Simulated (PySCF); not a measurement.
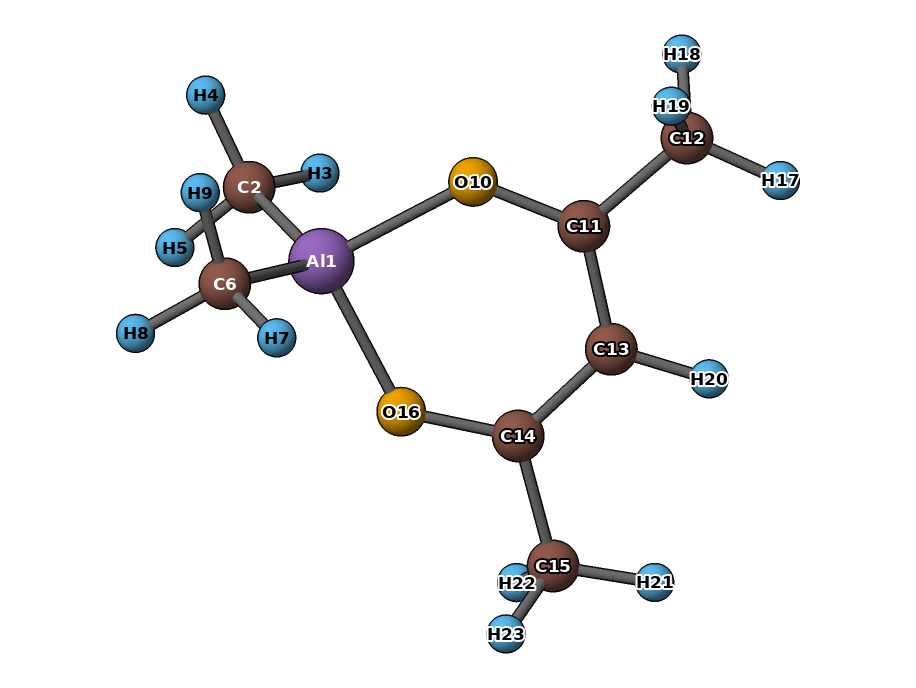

The questions are on isotropic NMR shieldings of the C atoms. The geometry was computed by an optimisation with PBE0-D3(BJ)/def2-SVP. No frequency run is at hand to confirm it as a minimum. Level of theory: GIAO B3LYP/pcSseg-1 (pcSseg-2 on Al) NMR shielding, non-relativistic, gas phase (PySCF 2.14.0).

Give the isotropic NMR shieldings of the C atoms atom by atom.

| atom | σ (ppm) |
| --- | --- |
| C2 | 192.0 |
| C6 | 192.1 |
| C11 | −20.2 |
| C12 | 150.7 |
| C13 | 73.7 |
| C14 | −20.3 |
| C15 | 150.7 |

Timing: the B3LYP/pcSseg-1 Al:pcSseg-2 NMR shielding run behind this (23 atoms in its input) took 26 s of wall time on 2 threads of Intel Xeon 6975P-C, with a peak memory of 2.1 GiB. The host was shared with other jobs.
